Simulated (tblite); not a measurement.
## Frequency calculation of C25H16N (charge +1)

System: C25H16N, charge +1.
Method: GFN2-xTB harmonic vibrations, gas phase (tblite 0.8.0).

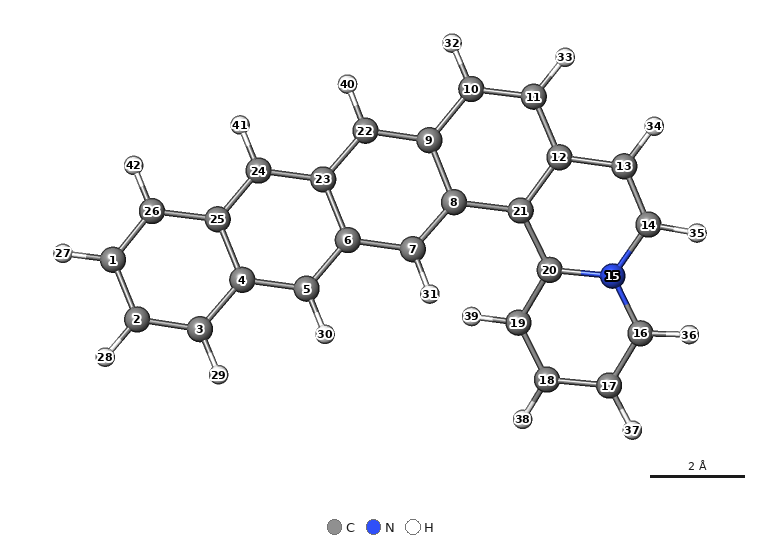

Fig. 1: The structure (ball-and-stick view, seen on its broad side; atoms are numbered from 1 in the order of the input).

Input file:
```
{"job": {"kind": "ir", "xc": "GFN2-xTB", "basis": "xTB"}, "charge": 1, "multiplicity": 1}
C      6.435295    -0.070519    -0.420243
C      6.065115     1.245185    -0.060797
C      4.761973     1.557512     0.176626
C      3.747353     0.572741     0.061191
C      2.408189     0.867402     0.286892
C      1.415087    -0.103120     0.141899
C      0.055712     0.198941     0.330745
C     -0.941602    -0.739227     0.134760
C     -0.551264    -2.105226    -0.117504
C     -1.536599    -3.129614    -0.076589
C     -2.818060    -2.861046     0.281325
C     -3.243258    -1.523143     0.475532
C     -4.568437    -1.222794     0.870560
C     -4.973751     0.062619     1.005345
N     -4.172845     1.100031     0.620151
C     -4.672488     2.370088     0.648818
C     -3.980704     3.429676     0.154533
C     -2.741843     3.197947    -0.469759
C     -2.218498     1.934871    -0.454920
C     -2.889683     0.863154     0.173724
C     -2.346957    -0.450891     0.269452
C      0.783227    -2.413505    -0.313215
C      1.790260    -1.441205    -0.224779
C      3.139485    -1.736750    -0.432764
C      4.122795    -0.763386    -0.306852
C      5.494634    -1.047322    -0.535345
H      7.475988    -0.290261    -0.602427
H      6.831906     1.999463     0.027546
H      4.475162     2.561548     0.451960
H      2.125822     1.874471     0.561251
H     -0.184071     1.186848     0.694044
H     -1.227358    -4.143345    -0.282687
H     -3.544565    -3.650276     0.393946
H     -5.245786    -2.027918     1.105515
H     -5.951986     0.324000     1.376576
H     -5.662893     2.477943     1.063842
H     -4.401605     4.420004     0.201773
H     -2.223706     4.003687    -0.963485
H     -1.294725     1.724103    -0.966989
H      1.065071    -3.438791    -0.504265
H      3.422627    -2.743262    -0.703417
H      5.772812    -2.054713    -0.807337
```

The first line tells a small driver script what to run in tblite; the rest is the geometry in Å.

Run as:
```bash
OMP_NUM_THREADS=1 python <driver script> task.json out
```

Output:
```
mode    cm-1     km/mol
  1      36.6      0.91
  2      46.2      0.14
  3      71.9      0.84
  4      84.5      0.26
  5     107.1      0.15
  6     141.5      0.21
  7     157.2      1.05
  8     181.7      0.68
  9     213.0      0.87
 10     233.4      0.12
 11     253.0      0.15
 12     290.5      1.01
 13     312.4      0.20
 14     321.1      0.70
 15     353.4      1.46
 16     389.0      3.95
 17     391.8      3.15
 18     406.0      1.58
 19     432.3      4.62
 20     449.0      0.58
 21     450.9      0.46
 22     461.1      0.20
 23     480.4      0.67
 24     495.8      0.49
 25     506.1      0.73
 26     514.9      0.15
 27     539.0      0.05
 28     551.9      3.74
 29     570.2      0.31
 30     588.7      1.03
 31     602.2      2.35
 32     607.2      2.48
 33     676.8      0.58
 34     695.2      3.36
 35     698.6      0.70
 36     711.3      0.87
 37     727.5      0.01
 38     736.9      1.27
 39     745.5      2.46
 40     750.0     10.74
 41     773.0     19.84
 42     783.5     13.98
 43     796.2      2.23
 44     804.2      4.94
 45     829.2     33.87
 46     833.3      2.87
 47     843.9     10.54
 48     858.4      0.25
 49     863.3      4.46
 50     872.2     25.89
 51     873.8     11.43
 52     878.1      0.93
 53     883.0      1.39
 54     895.0      9.38
 55     895.7      0.32
 56     916.6      0.74
 57     918.1      0.75
 58     922.8      0.90
 59     930.3      2.49
 60     932.0      0.50
 61     967.3      3.95
 62    1030.3      2.94
 63    1067.2      0.88
 64    1090.3      0.89
 65    1105.6      3.21
 66    1144.0      0.14
 67    1150.2      0.73
 68    1158.4      6.85
 69    1160.3      7.81
 70    1163.9     15.46
 71    1176.2      0.06
 72    1181.2      1.51
 73    1201.7      4.98
 74    1209.5     45.24
 75    1226.4      7.65
 76    1233.7      3.23
 77    1241.7     15.58
 78    1253.1      3.64
 79    1271.1      7.31
 80    1273.9      1.58
 81    1304.7      0.82
 82    1318.6      3.78
 83    1334.4      4.60
 84    1337.6     14.13
 85    1357.8     45.88
 86    1365.7     94.00
 87    1380.1    395.19
 88    1390.4     48.20
 89    1411.3     86.87
 90    1418.0     55.68
 91    1424.4      0.36
 92    1434.9     28.39
 93    1447.7     10.19
 94    1463.6      5.12
 95    1475.0     11.42
 96    1490.5     29.46
 97    1509.3     13.31
 98    1515.0     10.11
 99    1533.2      1.31
100    1565.5     35.57
101    1568.5      4.81
102    1598.4     69.13
103    1605.0      1.64
104    1613.4      0.67
105    3070.3      6.61
106    3083.7      2.10
107    3084.9      1.13
108    3085.7      4.49
109    3086.1     20.94
110    3088.6     11.05
111    3092.4      3.46
112    3098.4     28.88
113    3100.8      0.99
114    3106.1      4.53
115    3106.6     48.74
116    3107.6      7.87
117    3115.9      1.20
118    3118.6      2.09
119    3126.6      0.15
120    3130.1      3.12
```

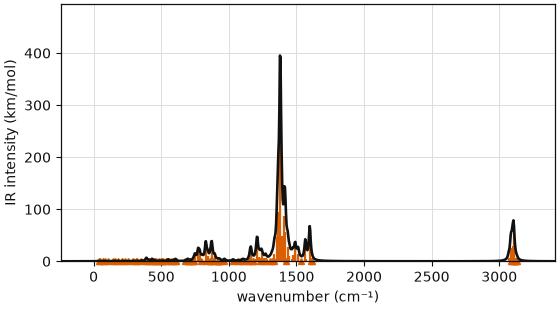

Fig. 2: Harmonic infrared spectrum, unscaled: sticks (degenerate modes added up, dark ones marked on the axis) with a Lorentzian envelope of 16 cm⁻¹ full width, scaled to the tallest stick. 120 modes from 37 to 3130 cm⁻¹, none imaginary. The strongest line is at 1380 cm⁻¹ (395 km/mol).

Key numbers:

```tsv
quantity	value
outcome	converged
total energy	−1748.1252 eV
zero-point energy	203.0790 kcal/mol
hardware	1 CPU thread, shared host
wall time	7.2 s
peak memory	0.17 GiB
```

Hardware used: one thread of Arm Neoverse V1. The machine was shared with other jobs.
